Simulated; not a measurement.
CH3F2NZn (SMILES F/C=[NH+]/[ZnH-][F])

```csv
atom,x (Å),y (Å),z (Å)
C,-1.6014,0.3149,-0.9059
F,-2.1804,-0.5144,-0.0700
F,-0.8393,2.7325,-1.8611
N,-0.9835,-0.0681,-1.9350
Zn,-0.1558,1.5767,-3.0813
H,-1.6765,1.3879,-0.6698
H,-0.9645,-1.0803,-2.0748
H,0.6336,1.2998,-4.3759
```

Geometry: PBE0-D3(BJ)/def2-SVP.

Theory: isolated molecule in a Gaussian basis; Kohn-Sham density functional theory, functional PBE0.

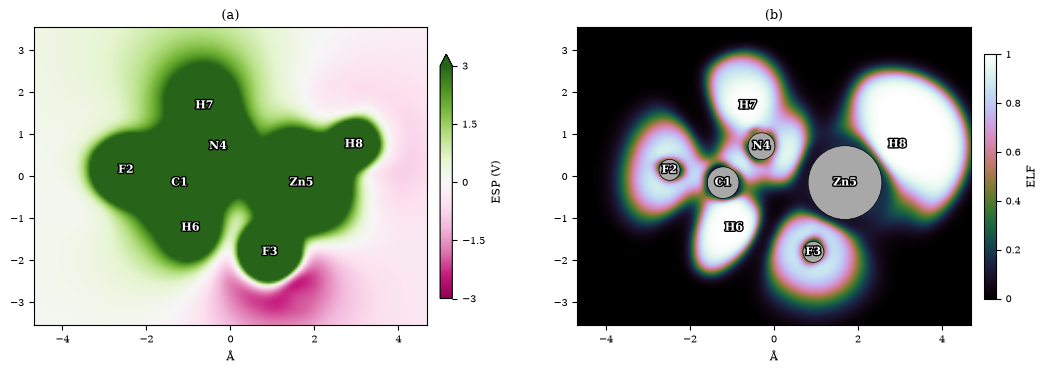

Figure 1. (a) electrostatic potential; (b) ELF on the molecular plane. Grey discs cover the atomic cores in the ELF map.

### Describe what can be read from this map.

- Atoms in the plane: C, F, N, Zn and H.
- C–N (1.26 Å): the ELF peaks at about 0.90 between the atoms; a multiple bond.
- C–F (1.31 Å): the ELF peaks at about 0.85 between the atoms, as expected for a polar covalent bond.
- Zn–F (1.81 Å): the ELF peaks at about 0.80 in the valence shell of F, 0.5 Å from its nucleus, and is about 0.15 at the midpoint.
- Zn–N (2.17 Å): the ELF peaks at about 0.95 in the valence shell of N, 0.7 Å from its nucleus, and is about 0.20 at the midpoint.
- N–H (1.02 Å): the ELF climbs to about 1 towards the hydrogen, as it does in any bond to H; a covalent bond by its length.
- The ELF also peaks beside F3 and F2, away from the bonds: lone-pair regions.
- In this plane, outside the dense part of the molecule, the potential is most negative (−2.4 V) near F3.

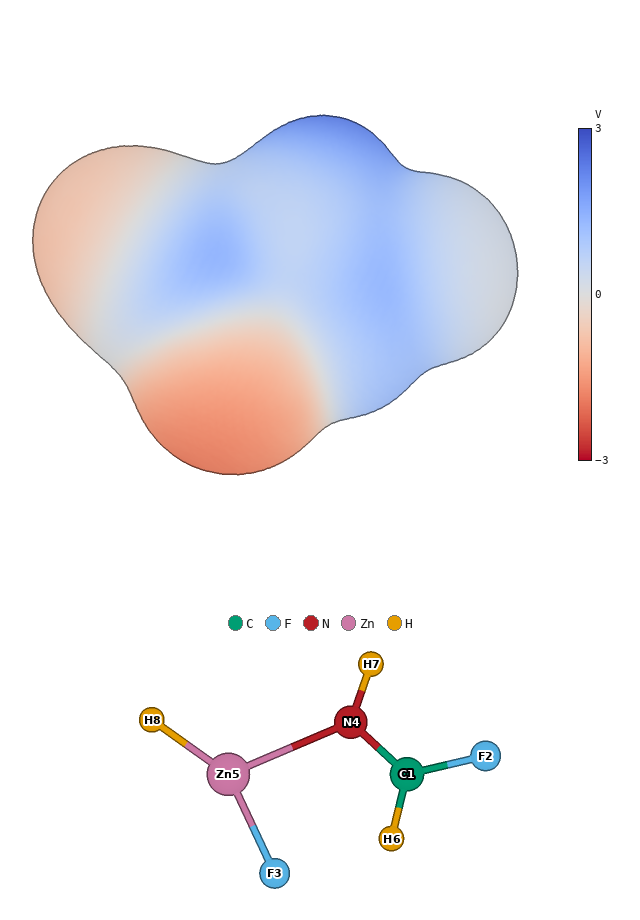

Figure 2. The electrostatic potential painted on the density surface at 0.001 e/bohr³, seen at a tilt; red is negative and blue positive. The bare structure is drawn below in the same view.

### Where is the surface potential most negative and most positive?

The most negative region (about −1.8 V) lies over F3, the most positive (about +2.2 V) over H7.

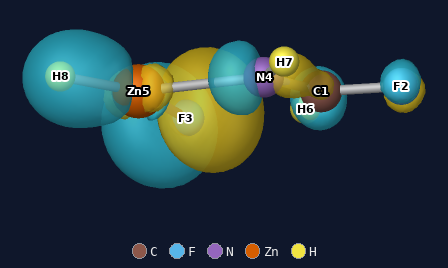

Figure 3. The HOMO−1 at ±0.1 Å⁻³ᐟ² (yellow and cyan are the two phases), seen from one side.

### Where does this orbital lie, and at what energy?

It lies mainly on F3 (about 75 %) and Zn5 (about 10 %); it is symmetric in the molecular plane (an in-plane orbital: σ, lone-pair or in-plane π type); largely a lone pair of F3. Its energy is −9.45 eV.

The run behind this (8 atoms in its input) took 9.3 s on 2 threads of Intel Xeon at 2.7 GHz. Command: `dft run input.yaml --threads 2 --pin off --max-ram 4350MiB --events-out events.jsonl --progress --plain --runs-dir runs`. The host was shared, so the time is rough. The program was a development build.
